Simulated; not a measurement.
Nudged elastic band of BH$_{2}$OF$_{3}$

The run: nudged elastic band of BH$_{2}$OF$_{3}$. Method and program: RKS PBE-D4/def2-SVP.

It belongs to a series of runs on one base structure; here: band between the two ends. Figures and captions count atoms from 1; the log counts them from 0 in places.

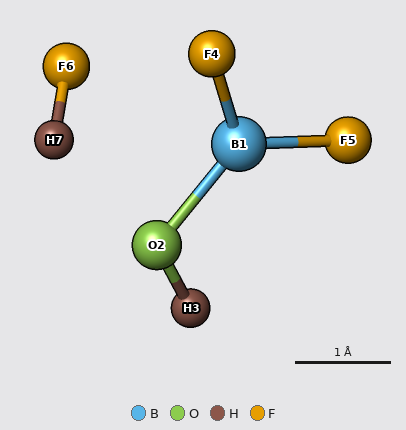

The starting structure (ball-and-stick view, seen at a tilt; atoms are numbered from 1 in the order of the input). Bond lengths as drawn: B–F 1.32 to 1.33 Å, B–O 1.38 Å, F–H 0.95 Å and H–O 0.98 Å.

### Key numbers

| quantity | value |
| --- | --- |
| outcome | converged |
| highest image above the start | 0.332 eV |
| highest image above the end | 0.826 eV |
| hardware | 1 thread of Arm Neoverse V2, 24 GiB of memory available, shared host |
| wall time | 74 s |
| peak memory | 0.13 GiB |

### Notes

Whether the highest image is a saddle point, and of what order, was not checked.

### The input
```yaml
crystal:
  periodic: [false, false, false]
  atoms:
    - { symbol: B, position_ang: [-0.053034, -0.248885, 0.096961] }
    - { symbol: O, position_ang: [-0.03127, -0.281529, 1.473121] }
    - { symbol: H, position_ang: [-0.931184, -0.398101, 1.831875] }
    - { symbol: F, position_ang: [1.096255, -0.189591, -0.555977] }
    - { symbol: F, position_ang: [-1.198019, -0.360956, -0.577591] }
    - { symbol: F, position_ang: [0.075656, 2.250349, 0.819469] }
    - { symbol: H, position_ang: [0.255195, 1.550913, 1.430241] }
basis:
  gaussian: { orbitals: def2-SVP }
hamiltonian:
  xc: pbe
  dispersion: d4
neb:
  order_check: false
  images: 5
  f_tol: 0.05
  max_iterations: 60
  final_atoms:
    - { symbol: B, position_ang: [0.01116307, 0.39934695, -0.08947349] }
    - { symbol: O, position_ang: [0.04668316, 0.00892708, 1.67002711] }
    - { symbol: H, position_ang: [-0.84130607, -0.37234484, 1.83152478] }
    - { symbol: F, position_ang: [1.12010297, -0.20376354, -0.55929287] }
    - { symbol: F, position_ang: [-1.18795224, -0.1634672, -0.41557434] }
    - { symbol: F, position_ang: [0.03211825, 1.7617979, -0.01388998] }
    - { symbol: H, position_ang: [0.03278986, 0.89170364, 2.09477779] }
  initial_path:
    images:
      - { positions_ang: [[-0.053034, -0.248885, 0.096961], [-0.03127, -0.281529, 1.473121], [-0.931184, -0.398101, 1.831875], [1.096255, -0.189591, -0.555977], [-1.198019, -0.360956, -0.577591], [0.075656, 2.250349, 0.819469], [0.255195, 1.550913, 1.430241]] }
      - { positions_ang: [[-0.0326032, -0.16920019, 0.06685799], [-0.01922832, -0.17973513, 1.57085611], [-0.92049678, -0.35550085, 1.92370698], [1.1149618, -0.12578731, -0.58781146], [-1.17644803, -0.25621853, -0.60338449], [0.06619925, 2.01238586, 0.70898711], [0.18121428, 1.39625615, 1.43888676]] }
      - { positions_ang: [[-0.0121724, -0.08951538, 0.03675498], [-0.00718664, -0.07794126, 1.66859122], [-0.90980956, -0.3129007, 2.01553896], [1.13366859, -0.06198363, -0.61964591], [-1.15487706, -0.15148105, -0.62917798], [0.0567425, 1.77442272, 0.59850523], [0.10723357, 1.2415993, 1.44753251]] }
      - { positions_ang: [[0.00825839, -0.00983057, 0.00665197], [0.00485504, 0.0238526, 1.76632633], [-0.89912234, -0.27030055, 2.10737094], [1.15237539, 0.00182006, -0.65148037], [-1.13330609, -0.04674358, -0.65497147], [0.04728576, 1.53645958, 0.48802334], [0.03325285, 1.08694246, 1.45617827]] }
      - { positions_ang: [[0.00922662, 0.12656193, -0.02538985], [0.01879775, 0.01887743, 1.73422659], [-0.87985025, -0.30431531, 2.01542222], [1.14161792, -0.06670781, -0.6207512], [-1.15152147, -0.08565145, -0.57517243], [0.04222992, 1.61157235, 0.3207189], [0.03309852, 1.02186285, 1.66904478]] }
      - { positions_ang: [[0.01019484, 0.26295444, -0.05743167], [0.03274045, 0.01390226, 1.70212685], [-0.86057816, -0.33833007, 1.9234735], [1.13086044, -0.13523567, -0.59002204], [-1.16973686, -0.12455933, -0.49537338], [0.03717409, 1.68668513, 0.15341446], [0.03294419, 0.95678325, 1.88191128]] }
      - { positions_ang: [[0.01116307, 0.39934695, -0.08947349], [0.04668316, 0.00892708, 1.67002711], [-0.84130607, -0.37234484, 1.83152478], [1.12010297, -0.20376354, -0.55929287], [-1.18795224, -0.1634672, -0.41557434], [0.03211825, 1.7617979, -0.01388998], [0.03278986, 0.89170364, 2.09477779]] }
```

Launched with:
```bash
dft run input.yaml --threads 1 --pin off --max-ram 2048MiB --backend cpu --events-out ev --progress --plain --runs-dir out
```

### The program's output
```
Engine: dft, aarch64-unknown-linux-gnu
Functional definition: PBE
  parameter kappa = 0.804
  parameter beta = 0.06672455060314922
  exchange = pbe_x(kappa = kappa, mu = beta*pi^2/3)
  correlation = pbe_c(beta = beta)
857 factors; their error is unknown
mean field evaluation 1: about -10885.9147 eV, gradient 6.3e1 eV
mean field evaluation 2: about -10872.9807 eV, gradient 1.1e2 eV
mean field evaluation 4: about -10891.9129 eV, gradient 4.5e0 eV
mean field evaluation 8: about -10891.9457 eV, gradient 1.0e-1 eV
mean field evaluation 16: about -10891.9066 eV, gradient 2.3e-5 eV
mean field -10891.90659865 eV, -400.2701847009 hartree, gradient 2.3e-5 eV, S^2 0.000000; 0 other end points of the search recorded, 0 dependent functions left out
the calculation of the forces begins
reference -10891.90662502 eV, -400.2701856700 hartree; 21, 21 occupied and 59, 59 virtual orbitals, 857 factors
857 factors; their error is unknown
mean field -10892.40201775 eV, -400.2883910169 hartree, gradient 2.2e-5 eV, S^2 0.000000; 0 other end points of the search recorded, 0 dependent functions left out
[... from here on the field's lines of each further geometry are left out, up to the last ...]
NEB iter   1: max|band force component| = 5.286e0 eV/Å  barrier→ = 1.8928 eV  barrier← = 2.3872 eV  Δτ_max = 0.2000 Å  (172 SCF iters)
NEB iter   2: max|band force component| = 2.273e0 eV/Å  barrier→ = 0.5179 eV  barrier← = 1.0123 eV  Δτ_max = 0.1161 Å  (152 SCF iters)
NEB iter   3: max|band force component| = 9.464e-1 eV/Å  barrier→ = 0.3597 eV  barrier← = 0.8541 eV  Δτ_max = 0.0465 Å  (137 SCF iters)
NEB iter   4: max|band force component| = 4.674e-1 eV/Å  barrier→ = 0.3370 eV  barrier← = 0.8314 eV  CI = image 3  Δτ_max = 0.0382 Å  (131 SCF iters)
NEB iter   5: max|band force component| = 2.202e-1 eV/Å  barrier→ = 0.3368 eV  barrier← = 0.8312 eV  CI = image 3  Δτ_max = 0.0189 Å  (132 SCF iters)
NEB iter   6: max|band force component| = 1.190e-1 eV/Å  barrier→ = 0.3332 eV  barrier← = 0.8277 eV  CI = image 3  Δτ_max = 0.0144 Å  (128 SCF iters)
NEB iter   7: max|band force component| = 8.494e-2 eV/Å  barrier→ = 0.3319 eV  barrier← = 0.8264 eV  CI = image 3  Δτ_max = 0.0028 Å  (127 SCF iters)
the calculation of the forces begins
reference -10892.31900755 eV, -400.2853404485 hartree; 21, 21 occupied and 59, 59 virtual orbitals, 857 factors
857 factors; their error is unknown
mean field -10891.57490414 eV, -400.2579951524 hartree, gradient 2.4e-5 eV, S^2 0.000000; 1 other end points of the search recorded, 0 dependent functions left out
the calculation of the forces begins
reference -10891.57493066 eV, -400.2579961270 hartree; 21, 21 occupied and 59, 59 virtual orbitals, 857 factors
NEB iter   8: max|band force component| = 2.876e-2 eV/Å  barrier→ = 0.3319 eV  barrier← = 0.8263 eV  CI = image 3  Δτ_max = 0.0000 Å  (239 SCF iters)
```

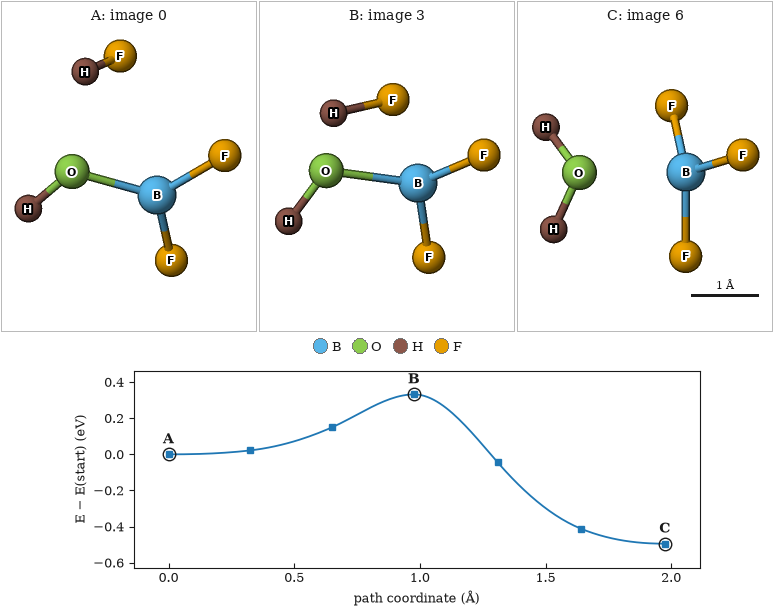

Images of the last band (counted from 0; ball-and-stick, seen at a tilt) above the energy along the path; the line is a cubic interpolation that uses the forces. The highest image is number 3, 0.332 eV above the start and 0.826 eV above the end (the climbing image); the end lies 0.494 eV below the start. The path is 1.97 Å long. The band converged in 8 iterations.

```
Total energy: -10891.66199378 eV, -400.2611956379 hartree
Atom 0 at     0.002281     0.133312     0.116078 Å, force    -0.012746    -0.003151     0.012798 eV/Å
Atom 1 at     0.011758    -0.081974     1.601286 Å, force    -0.000295    -0.004822     0.001517 eV/Å
Atom 2 at    -0.854989    -0.418228     1.901779 Å, force     0.009592     0.009972    -0.012743 eV/Å
Atom 3 at     1.138022    -0.184933    -0.513026 Å, force     0.001174     0.000614     0.000048 eV/Å
Atom 4 at    -1.177770    -0.116746    -0.482835 Å, force     0.001633    -0.002130    -0.004121 eV/Å
Atom 5 at     0.067645     1.779592     0.464593 Å, force    -0.000324    -0.002581     0.005239 eV/Å
Atom 6 at     0.026653     1.211177     1.430223 Å, force     0.000966     0.002098    -0.002738 eV/Å
Dipole moment:    -0.306366    -0.033626     0.562541 e Å
this run last wrote the band of iteration 8 to [file]
```

### The last band as extended XYZ (Å, eV, eV/Å)
```
7
Properties=species:S:1:pos:R:3:forces:R:3 image=0 energy=-10891.99384
B    -0.0530   -0.2489    0.0970   -0.0172  -0.0041   0.0257
O    -0.0313   -0.2815    1.4731   -0.0178  -0.0030  -0.0262
H    -0.9312   -0.3981    1.8319    0.0047  -0.0027   0.0089
F     1.0963   -0.1896   -0.5560    0.0120   0.0028  -0.0123
F    -1.1980   -0.3610   -0.5776    0.0170   0.0036   0.0090
F     0.0757    2.2503    0.8195    0.0023  -0.0010   0.0051
H     0.2552    1.5509    1.4302   -0.0011   0.0044  -0.0103
7
Properties=species:S:1:pos:R:3:forces:R:3 image=1 energy=-10891.97192
B    -0.0338   -0.1634    0.1332   -0.0223  -0.0758   0.0110
O    -0.0105   -0.2941    1.5117   -0.0108  -0.0477  -0.0181
H    -0.9062   -0.4547    1.8633   -0.0039   0.0075  -0.0144
F     1.1168   -0.1794   -0.5238   -0.0038  -0.0040  -0.0063
F    -1.1890   -0.1922   -0.5339   -0.0014  -0.0502  -0.0251
F     0.0675    2.0960    0.6633   -0.0062   0.1042   0.0456
H     0.1690    1.5099    1.4043    0.0484   0.0661   0.0072
7
Properties=species:S:1:pos:R:3:forces:R:3 image=2 energy=-10891.84408
B    -0.0138   -0.0262    0.1468   -0.0596  -0.3329   0.0624
O     0.0058   -0.2053    1.5533    0.0062  -0.2262  -0.0679
H    -0.8769   -0.4500    1.8870   -0.0308  -0.0357  -0.0262
F     1.1302   -0.1719   -0.5146   -0.0044   0.0137   0.0113
F    -1.1814   -0.1195   -0.5010   -0.0029  -0.0366  -0.0330
F     0.0722    1.9111    0.5598   -0.0037   0.2586   0.1643
H     0.0776    1.3839    1.3868    0.0952   0.3591  -0.1110
7
Properties=species:S:1:pos:R:3:forces:R:3 image=3 energy=-10891.66197
B     0.0023    0.1333    0.1161   -0.0127  -0.0032   0.0128
O     0.0118   -0.0820    1.6013   -0.0003  -0.0048   0.0015
H    -0.8550   -0.4182    1.9018    0.0096   0.0100  -0.0127
F     1.1380   -0.1849   -0.5130    0.0012   0.0006   0.0000
F    -1.1778   -0.1167   -0.4828    0.0016  -0.0021  -0.0041
F     0.0676    1.7796    0.4646   -0.0003  -0.0026   0.0052
H     0.0267    1.2112    1.4302    0.0010   0.0021  -0.0027
7
Properties=species:S:1:pos:R:3:forces:R:3 image=4 energy=-10892.03713
B     0.0118    0.2690    0.0457    0.0670   0.6881  -0.3616
O     0.0297   -0.0160    1.6381    0.0570   0.3356   0.1860
H    -0.8388   -0.3808    1.9094    0.0104   0.1861   0.0053
F     1.1354   -0.1938   -0.5253    0.0224  -0.0606  -0.0186
F    -1.1806   -0.1314   -0.4619    0.0098  -0.0352   0.0645
F     0.0576    1.7319    0.3186   -0.0173  -0.2465  -0.7246
H    -0.0015    1.0434    1.5935   -0.1494  -0.8675   0.8490
7
Properties=species:S:1:pos:R:3:forces:R:3 image=5 energy=-10892.40567
B     0.0155    0.3547   -0.0363    0.0151   0.1499  -0.1399
O     0.0455   -0.0095    1.6659    0.0147   0.0270   0.0489
H    -0.8343   -0.3735    1.8965   -0.0164   0.0160  -0.0257
F     1.1287   -0.2020   -0.5486    0.0040  -0.0266  -0.0204
F    -1.1846   -0.1440   -0.4419    0.0048  -0.0213   0.0227
F     0.0509    1.7339    0.1468   -0.0030  -0.0054  -0.3028
H    -0.0082    0.9627    1.8358   -0.0192  -0.1395   0.4173
7
Properties=species:S:1:pos:R:3:forces:R:3 image=6 energy=-10892.48825
B     0.0112    0.3993   -0.0895    0.0088  -0.0064   0.0010
O     0.0467    0.0089    1.6700   -0.0018   0.0054  -0.0068
H    -0.8413   -0.3723    1.8315    0.0056   0.0043   0.0007
F     1.1201   -0.2038   -0.5593    0.0055  -0.0043  -0.0041
F    -1.1880   -0.1635   -0.4156   -0.0114  -0.0047   0.0030
F     0.0321    1.7618   -0.0139    0.0014   0.0111   0.0050
H     0.0328    0.8917    2.0948   -0.0081  -0.0054   0.0013
```
